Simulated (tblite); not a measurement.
C₄H₁₁ClOSi₂: geometry relaxation

The run: geometry relaxation of C₄H₁₁ClOSi₂. Method and program: GFN2-xTB geometry optimisation, gas phase (tblite 0.8.0).

It belongs to a series of runs on one base structure; here: Br replaced by Cl.

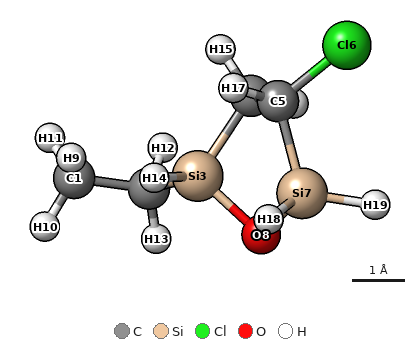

Figure 1. The structure as given in the input (ball-and-stick view, seen at a tilt; atoms are numbered from 1 in the order of the input).

**The input**
```
{"job": {"kind": "relax", "xc": "GFN2-xTB", "basis": "xTB"}, "charge": 0, "multiplicity": 1}
C     -2.866400    -0.315800     0.244200
C     -1.806700    -0.629600    -0.801100
Si    -0.169100    -0.383400     0.035000
C      0.767600     1.113300    -0.619500
C      1.960200     1.033600     0.343600
Cl     3.302600     2.047500    -0.173400
Si     2.375600    -0.790300     0.338100
O      0.994100    -1.595700    -0.298100
H     -2.362800     0.121100     1.143200
H     -3.392000    -1.228100     0.602100
H     -3.573300     0.471600    -0.107000
H     -1.916000     0.124200    -1.594100
H     -1.963700    -1.636600    -1.210600
H     -0.274000    -0.317100     1.507700
H      0.201000     2.050900    -0.517400
H      1.122800     0.885300    -1.619900
H      1.560300     1.370700     1.330200
H      2.433600    -1.209500     1.762900
H      3.596500    -1.102800    -0.373300
```

The first line tells a small driver script what to run in tblite; the rest is the geometry in Å.

Hardware: 1 CPU thread, shared host.

Command:
```bash
OMP_NUM_THREADS=1 python <driver script> task.json out
```

**What the program printed**
```
step      E/eV     max force
  0    -715.58512    2.775
  1    -715.85984    1.641
  2    -715.98435    0.803
  3    -716.03070    0.781
  4    -716.10127    0.495
  5    -716.12917    0.394
  6    -716.15973    0.382
  7    -716.17891    0.363
  8    -716.19810    0.397
  9    -716.21545    0.364
 10    -716.23324    0.318
 11    -716.24930    0.287
 12    -716.26594    0.313
 13    -716.28388    0.421
 14    -716.30098    0.404
 15    -716.31515    0.311
 16    -716.32736    0.287
 17    -716.34019    0.262
 18    -716.35592    0.309
 19    -716.37236    0.292
 20    -716.38707    0.298
 21    -716.40164    0.335
 22    -716.41804    0.359
 23    -716.43635    0.339
 24    -716.45538    0.293
 25    -716.47312    0.289
 26    -716.49017    0.306
 27    -716.50875    0.309
 28    -716.52867    0.298
 29    -716.54928    0.329
 30    -716.56988    0.321
 31    -716.58574    0.279
 32    -716.58385    0.480
 33    -716.60794    0.225
 34    -716.61574    0.194
 35    -716.63270    0.250
 36    -716.64092    0.219
 37    -716.65094    0.218
 38    -716.65745    0.172
 39    -716.66444    0.259
 40    -716.67288    0.269
 41    -716.68110    0.234
 42    -716.68604    0.160
 43    -716.68889    0.145
 44    -716.69173    0.159
 45    -716.69440    0.174
 46    -716.69691    0.173
 47    -716.69908    0.088
 48    -716.70071    0.087
 49    -716.70183    0.083
 50    -716.70413    0.114
 51    -716.70580    0.087
 52    -716.70698    0.071
 53    -716.70798    0.093
 54    -716.70911    0.081
 55    -716.71067    0.092
 56    -716.71253    0.092
 57    -716.71382    0.092
 58    -716.71510    0.076
 59    -716.71622    0.082
 60    -716.71736    0.081
 61    -716.71857    0.091
 62    -716.71974    0.080
 63    -716.72072    0.083
 64    -716.72149    0.064
 65    -716.72222    0.074
 66    -716.72298    0.062
 67    -716.72370    0.080
 68    -716.72439    0.081
 69    -716.72513    0.074
 70    -716.72581    0.065
 71    -716.72638    0.059
 72    -716.72686    0.049
 73    -716.72731    0.042
 74    -716.72770    0.043
 75    -716.72797    0.032
 76    -716.72816    0.033
 77    -716.72834    0.031
 78    -716.72858    0.041
 79    -716.72887    0.039
 80    -716.72916    0.041
 81    -716.72944    0.043
 82    -716.72974    0.040
 83    -716.73007    0.033
 84    -716.73038    0.047
 85    -716.73064    0.045
 86    -716.73085    0.046
 87    -716.73105    0.039
 88    -716.73123    0.032
 89    -716.73138    0.026
 90    -716.73150    0.029
 91    -716.73162    0.030
 92    -716.73177    0.027
 93    -716.73193    0.032
 94    -716.73208    0.031
 95    -716.73219    0.027
 96    -716.73227    0.022
 97    -716.73237    0.021
 98    -716.73254    0.039
 99    -716.73276    0.042
100    -716.73299    0.030
101    -716.73316    0.030
102    -716.73331    0.030
103    -716.73350    0.040
104    -716.73376    0.043
105    -716.73410    0.042
106    -716.73447    0.053
107    -716.73485    0.051
108    -716.73529    0.052
109    -716.73594    0.057
110    -716.73682    0.065
111    -716.73768    0.083
112    -716.73796    0.116
113    -716.73865    0.055
114    -716.73897    0.035
115    -716.73974    0.040
116    -716.74011    0.053
117    -716.74071    0.058
118    -716.74131    0.053
119    -716.74184    0.074
120    -716.74214    0.097
121    -716.74274    0.078
122    -716.74319    0.047
123    -716.74376    0.033
124    -716.74453    0.048
125    -716.74524    0.058
126    -716.74600    0.065
127    -716.74702    0.067
128    -716.74809    0.063
129    -716.74916    0.055
130    -716.74994    0.057
131    -716.75080    0.061
132    -716.75156    0.059
133    -716.75216    0.061
134    -716.75254    0.048
135    -716.75285    0.036
136    -716.75318    0.035
137    -716.75361    0.041
138    -716.75395    0.047
139    -716.75437    0.047
140    -716.75483    0.053
141    -716.75547    0.052
142    -716.75603    0.057
143    -716.75635    0.072
144    -716.75678    0.034
145    -716.75705    0.029
146    -716.75737    0.036
147    -716.75775    0.045
148    -716.75831    0.051
149    -716.75890    0.042
150    -716.75940    0.043
151    -716.75978    0.054
152    -716.76006    0.046
153    -716.76030    0.045
154    -716.76052    0.033
155    -716.76080    0.040
156    -716.76108    0.057
157    -716.76160    0.069
158    -716.76203    0.052
159    -716.76234    0.033
160    -716.76255    0.045
161    -716.76276    0.047
162    -716.76295    0.037
163    -716.76312    0.025
164    -716.76324    0.020
165    -716.76331    0.017
166    -716.76337    0.018
167    -716.76341    0.014
168    -716.76345    0.010
169    -716.76347    0.011
170    -716.76349    0.009
```

**Trajectory as extended XYZ (Å, eV, eV/Å), 6 of the 171 frames kept, from step=0 to step=170**
```
19
Properties=species:S:1:pos:R:3:forces:R:3 step=0 energy=-715.58512
C    -2.8664   -0.3158    0.2442   -0.4370   0.5260   1.1210
C    -1.8067   -0.6296   -0.8011   -0.6570  -0.0830  -0.3960
Si   -0.1691   -0.3834    0.0350    0.6390  -1.5240  -0.4370
C     0.7676    1.1133   -0.6195   -0.0240   0.1830   0.8860
C     1.9602    1.0336    0.3436   -1.3020   0.5130  -0.0200
Cl    3.3026    2.0475   -0.1734    0.2840   0.3540   0.0860
Si    2.3756   -0.7903    0.3381    0.0950  -2.2370   0.4870
O     0.9941   -1.5957   -0.2981    0.6860   2.4340   1.1430
H    -2.3628    0.1211    1.1432   -0.7610  -0.2840  -0.5940
H    -3.3920   -1.2281    0.6021    0.1900   0.7950  -0.4370
H    -3.5733    0.4716   -0.1070    0.2770  -0.9320   0.2330
H    -1.9160    0.1242   -1.5941    0.1100  -0.5670  -0.0150
H    -1.9637   -1.6366   -1.2106    0.1080   0.5160  -0.0090
H    -0.2740   -0.3171    1.5077   -0.0790  -0.0470  -0.1650
H     0.2010    2.0509   -0.5174    0.5000  -0.1500  -0.4780
H     1.1228    0.8853   -1.6199   -0.2310   0.4830  -0.2020
H     1.5603    1.3707    1.3302    0.7970   0.0430  -0.5090
H     2.4336   -1.2095    1.7629    0.0000   0.0490  -0.4250
H     3.5965   -1.1028   -0.3733   -0.1950  -0.0730  -0.2670
19
Properties=species:S:1:pos:R:3:forces:R:3 step=34 energy=-716.61574
C    -3.0933   -0.3846   -0.0077   -0.0650  -0.0290   0.0560
C    -1.7665   -0.6561   -0.7164   -0.0620  -0.0110  -0.0130
Si   -0.2725   -0.2109    0.3585    0.0470  -0.0480   0.0120
C     0.7750    1.2627   -0.2582    0.1000  -0.0170   0.0310
C     2.1626    0.9911    0.3024    0.0900   0.0020   0.0220
Cl    3.4792    1.8872   -0.5335   -0.1490   0.0530  -0.1130
Si    2.4776   -0.8962    0.2853    0.0500  -0.0160  -0.0150
O     0.9083   -1.3605    0.2633    0.0810  -0.0490   0.0830
H    -2.9993    0.4074    0.7268   -0.0170   0.1140  -0.0140
H    -3.4281   -1.2761    0.5119    0.0330  -0.0410   0.1250
H    -3.8820   -0.1080   -0.7023    0.0460   0.0110  -0.1070
H    -1.7262   -0.0831   -1.6421   -0.0130   0.0320  -0.0200
H    -1.7487   -1.7055   -1.0008    0.1250  -0.0310  -0.0640
H    -0.5865   -0.0677    1.7802   -0.0420  -0.0280   0.0610
H     0.4226    2.2503    0.0337   -0.0210   0.0140  -0.0940
H     0.7975    1.2122   -1.3506    0.0860   0.1430   0.0560
H     2.2251    1.3582    1.3281   -0.0970   0.0500   0.0420
H     3.1217   -1.2522    1.5474   -0.1050  -0.1160  -0.0860
H     3.1238   -1.3588   -0.9334   -0.0870  -0.0340   0.0380
19
Properties=species:S:1:pos:R:3:forces:R:3 step=68 energy=-716.72439
C    -3.0663   -0.4111   -0.1087    0.0080  -0.0100   0.0050
C    -1.6825   -0.6366   -0.7048    0.0040   0.0030  -0.0260
Si   -0.3017   -0.1576    0.5022   -0.0210  -0.0210  -0.0010
C     0.7667    1.3092   -0.1003    0.0030  -0.0080  -0.0010
C     2.1969    0.9784    0.3011    0.0240  -0.0220   0.0440
Cl    3.3885    1.8467   -0.7265   -0.0340   0.0030   0.0060
Si    2.4200   -0.9281    0.2397    0.0270   0.0270  -0.0720
O     0.8620   -1.3267    0.5123    0.0010   0.0160  -0.0020
H    -3.1765    0.6210    0.2138   -0.0210  -0.0010  -0.0030
H    -3.2125   -1.0542    0.7543   -0.0280   0.0150   0.0240
H    -3.8466   -0.6285   -0.8352    0.0030  -0.0120  -0.0030
H    -1.6037   -0.0564   -1.6247    0.0120   0.0020  -0.0300
H    -1.5763   -1.6844   -0.9857   -0.0280  -0.0090   0.0110
H    -0.7414   -0.0541    1.8949    0.0430   0.0290  -0.0020
H     0.4629    2.2843    0.2770    0.0160   0.0250   0.0180
H     0.7154    1.3656   -1.1896   -0.0240  -0.0100  -0.0190
H     2.3902    1.3483    1.3101   -0.0030   0.0120   0.0190
H     3.2127   -1.4167    1.3547   -0.0030  -0.0270   0.0130
H     2.7825   -1.3898   -1.0921    0.0200  -0.0100   0.0210
19
Properties=species:S:1:pos:R:3:forces:R:3 step=102 energy=-716.73331
C    -3.0826   -0.3737   -0.1021    0.0100   0.0110  -0.0050
C    -1.7122   -0.6740   -0.6969    0.0000  -0.0020  -0.0050
Si   -0.2903   -0.1784    0.4549   -0.0170  -0.0210  -0.0010
C     0.7696    1.3111   -0.1034   -0.0050  -0.0050   0.0070
C     2.1914    0.9837    0.3331    0.0080  -0.0090  -0.0050
Cl    3.3937    1.9001   -0.6364    0.0030   0.0160   0.0020
Si    2.4433   -0.9163    0.2106    0.0040   0.0040  -0.0100
O     0.8765   -1.3409    0.3697    0.0040  -0.0060   0.0170
H    -3.2009    0.6915    0.0760    0.0150   0.0260   0.0030
H    -3.2035   -0.8885    0.8465   -0.0240  -0.0080   0.0080
H    -3.8772   -0.6965   -0.7726    0.0160  -0.0010   0.0070
H    -1.6278   -0.1649   -1.6582    0.0020  -0.0130  -0.0040
H    -1.6436   -1.7430   -0.9005    0.0040   0.0030   0.0000
H    -0.6530   -0.1058    1.8722   -0.0170   0.0160   0.0000
H     0.4560    2.2805    0.2813   -0.0170   0.0040   0.0080
H     0.7424    1.3809   -1.1933   -0.0030  -0.0060   0.0020
H     2.3499    1.3269    1.3583   -0.0080  -0.0070  -0.0110
H     3.1661   -1.4420    1.3578    0.0070  -0.0030   0.0000
H     2.8926   -1.3414   -1.1045    0.0150   0.0000  -0.0120
19
Properties=species:S:1:pos:R:3:forces:R:3 step=136 energy=-716.75318
C    -3.0113   -0.1784   -0.2199    0.0000   0.0290  -0.0180
C    -1.6972   -0.8592   -0.5829   -0.0240  -0.0130  -0.0060
Si   -0.2656   -0.3104    0.5250   -0.0130  -0.0290  -0.0110
C     0.6803    1.2537   -0.0277   -0.0120   0.0160   0.0000
C     2.1245    0.9927    0.3765   -0.0100  -0.0030   0.0080
Cl    3.2575    2.0936   -0.4718   -0.0040   0.0030  -0.0310
Si    2.4845   -0.8691    0.0790   -0.0020  -0.0050   0.0010
O     0.9676   -1.3971    0.3741    0.0070   0.0010  -0.0100
H    -2.9421    0.8965   -0.3683    0.0110  -0.0100   0.0030
H    -3.2617   -0.3568    0.8222    0.0130  -0.0140   0.0060
H    -3.8271   -0.5555   -0.8339    0.0100   0.0090  -0.0090
H    -1.4705   -0.6588   -1.6320   -0.0110  -0.0200   0.0080
H    -1.8208   -1.9393   -0.4926    0.0130   0.0240   0.0060
H    -0.5931   -0.2761    1.9517   -0.0030  -0.0140   0.0200
H     0.3125    2.1902    0.3889    0.0130   0.0150   0.0290
H     0.6270    1.3508   -1.1140    0.0000  -0.0060  -0.0210
H     2.2510    1.2321    1.4353    0.0140   0.0020  -0.0010
H     3.3586   -1.4380    1.0906   -0.0090  -0.0030   0.0150
H     2.8162   -1.1616   -1.3077    0.0060   0.0150   0.0100
19
Properties=species:S:1:pos:R:3:forces:R:3 step=170 energy=-716.76349
C    -2.9375   -0.0748   -0.3025    0.0020   0.0010  -0.0010
C    -1.6988   -0.9323   -0.5309   -0.0030   0.0010   0.0000
Si   -0.2574   -0.4110    0.5768   -0.0040   0.0000  -0.0040
C     0.6037    1.2156    0.0631    0.0030  -0.0020   0.0020
C     2.0834    1.0055    0.3575    0.0020  -0.0080   0.0040
Cl    3.1039    2.1224   -0.6096    0.0000   0.0030  -0.0020
Si    2.5021   -0.8447    0.0529    0.0060   0.0030   0.0030
O     1.0110   -1.4401    0.3448   -0.0010   0.0060  -0.0030
H    -2.7284    0.9693   -0.5211    0.0020  -0.0030   0.0000
H    -3.2606   -0.1430    0.7329   -0.0010  -0.0010   0.0010
H    -3.7588   -0.3990   -0.9386    0.0010  -0.0010   0.0020
H    -1.4136   -0.8775   -1.5832    0.0010  -0.0030   0.0010
H    -1.9452   -1.9753   -0.3317   -0.0010   0.0010  -0.0010
H    -0.5530   -0.4657    2.0107   -0.0010   0.0020   0.0000
H     0.2289    2.1133    0.5538   -0.0010  -0.0020  -0.0010
H     0.4743    1.3657   -1.0115    0.0010   0.0020   0.0020
H     2.2911    1.2762    1.3953    0.0030  -0.0030   0.0010
H     3.3926   -1.3853    1.0675   -0.0030   0.0070  -0.0020
H     2.8524   -1.1102   -1.3337   -0.0040  -0.0030  -0.0010
```

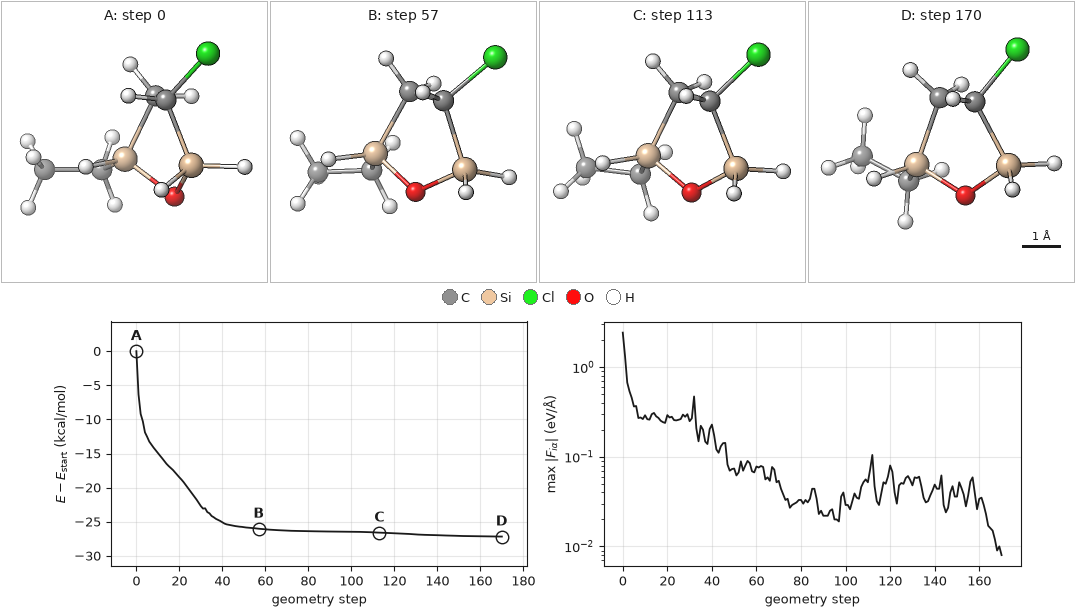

Figure 2. Frames of the relaxation (ball-and-stick view, seen at a tilt) above the curves, on which the letters mark them (steps are counted from 0).

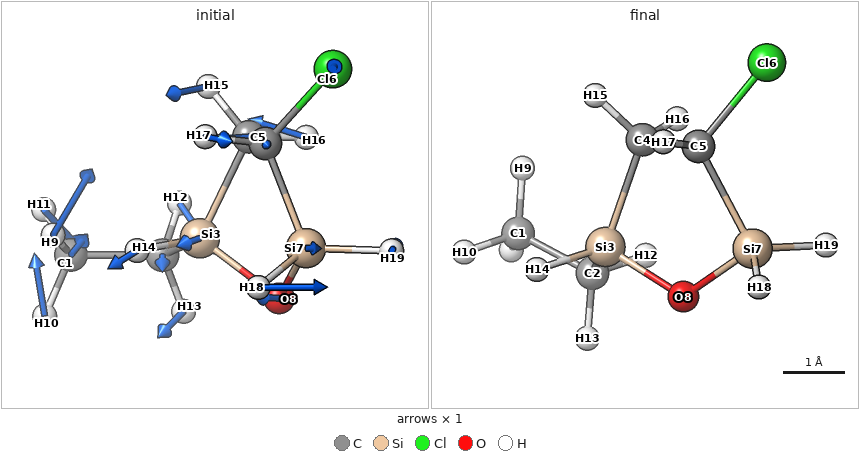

Figure 3. Before (left) and after (right) the relaxation, at one scale (ball-and-stick view, seen at a tilt). The blue arrows give the displacements, at true length. The atom that moves furthest after the best rigid fit is H9 (1.93 Å). By element the largest moves are H 1.93 Å, C 0.75 Å, O 0.64 Å, Si 0.54 Å, Cl 0.38 Å. Among the contacts that change: Si7–O8 1.721 → 1.632 Å, Si3–O8 1.713 → 1.650 Å, C5–Si7 1.871 → 1.921 Å, C2–Si3 1.855 → 1.891 Å. Among the angles that change: Si3–O8–Si7 98.2° → 120.0°, C5–Si7–O8 106.2° → 97.1°, H15–C4–H16 115.7° → 106.8°. After 170 geometry steps the energy has fallen by 27.2 kcal/mol. Largest force component: 2.4 eV/Å at the start, 0.008 eV/Å at the end. (Atoms are counted from 1 in the order of the input.)

**Key numbers**

```json
{"quantity": "outcome", "value": "converged"}
{"quantity": "total energy", "value": "−716.7635 eV"}
{"quantity": "wall time", "value": "2.8 s"}
{"quantity": "peak memory", "value": "0.18 GiB"}
```

Hardware: one thread of Arm Neoverse N1. The machine was shared with other jobs.
